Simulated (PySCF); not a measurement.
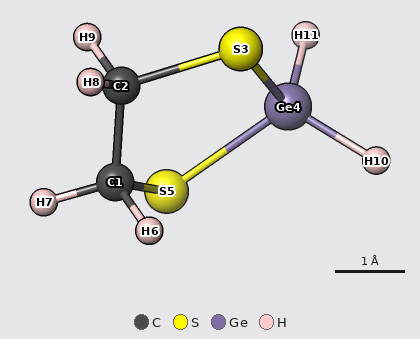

*The structure as given in the input (ball-and-stick view, seen at a tilt; atoms are numbered from 1 in the order of the input). Sticks mark near contacts.*

Bond lengths as drawn: C–C 1.51 Å, C–H 1.09 Å, C–S 1.84 Å, Ge–H 1.52 Å and Ge–S 2.22 Å.

## Excited-state calculation of C$_{2}$H$_{6}$GeS$_{2}$

System: C$_{2}$H$_{6}$GeS$_{2}$.
Method: TDA BP86/def2-SVPD, vertical, gas phase, core orbitals frozen in the response (PySCF 2.14.0).

The run did not end well. The geometry comes from this level: GFN2-xTB.

**Output**
```
final grid: 91184 points
cycle   1  E = -2952.9879459671  dE = -1.942e-01  |g| = 6.158e-01  |ddm| = 4.365e+00
SCF not converged, last energy = -2952.9879459671
```

The run was set up as follows.

**Input**
```
{"job": {"kind": "uv", "xc": "BP86", "basis": "def2-SVPD", "nstates": 3, "ntriplets": 2, "tda": true, "scf": {"max_cycle": 1}}, "charge": 0, "multiplicity": 1}
C     -0.796909    -1.012862    -0.182196
C     -1.206457     0.343608     0.341865
S      0.143663     1.141997     1.295808
Ge     1.736214     0.579807    -0.144628
S      0.606137    -0.893740    -1.360312
H     -0.509076    -1.678724     0.631434
H     -1.612361    -1.464135    -0.747165
H     -2.036910     0.245907     1.040777
H     -1.495037     1.009526    -0.471379
H      2.942184     0.004566     0.577773
H      2.233976     1.726721    -1.007941
```

The first line tells a small driver script what to run in PySCF; the rest is the geometry in Å.

Launched with:
```bash
OMP_NUM_THREADS=1 python <driver script> task.json out
```

**Outcome**

```json
{"quantity": "outcome", "value": "not converged"}
{"quantity": "total energy", "value": "−2952.987946 hartree"}
{"quantity": "HOMO", "value": "−7.43 eV"}
{"quantity": "LUMO", "value": "−2.43 eV"}
{"quantity": "dipole moment", "value": "0.27 D"}
{"quantity": "hardware", "value": "1 CPU thread, shared host"}
{"quantity": "wall time", "value": "4.8 s"}
{"quantity": "peak memory", "value": "0.51 GiB"}
```

Some settings of this run were drawn to be unusual or wrong. The run did not converge. At least one of its steps failed, so the values that rest on that step are not results. Spin–orbit coupling is left out, which matters for the heavy atoms.

Hardware: one thread of Intel Xeon Platinum 8488C. The machine was shared with other jobs.
